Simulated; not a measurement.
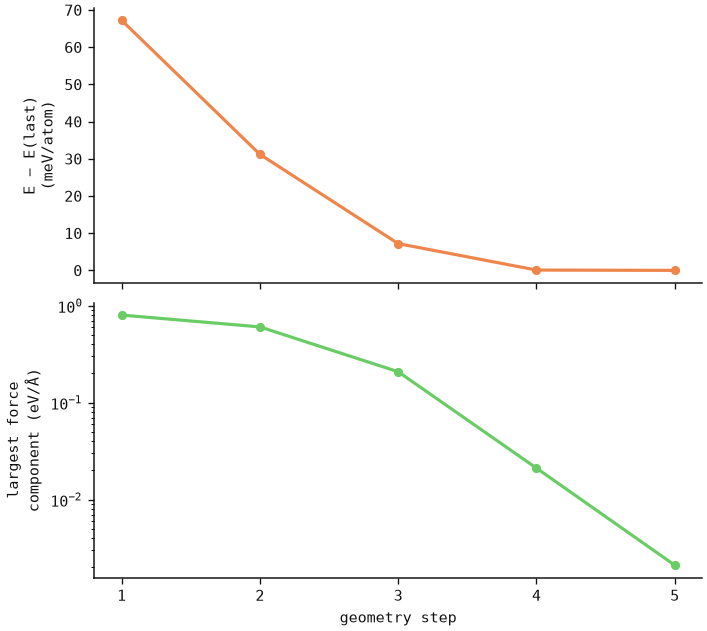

History of a geometry optimisation. Only the atoms move.

The run: TiCl$_{3}$ (4 atoms in the cell), by DFT PBEsol, scalar-relativistic, plane waves, PAW; cutoff 420 eV, 1×1×1 k-mesh, Gaussian smearing of 0.005 eV, collinear spins.

> How did the optimisation end?

The optimisation met its thresholds at geometry 5, counting the start as the first. The energy fell by about 67 meV/atom from the first step to the last. The largest force component goes from about 0.8 eV/Å at the start to 2.1 × 10⁻³ eV/Å at the end.

The PBEsol relaxation behind this (4 atoms in its input) took 42 s (wall time) on 4 threads (processor not recorded). The program was a development build.
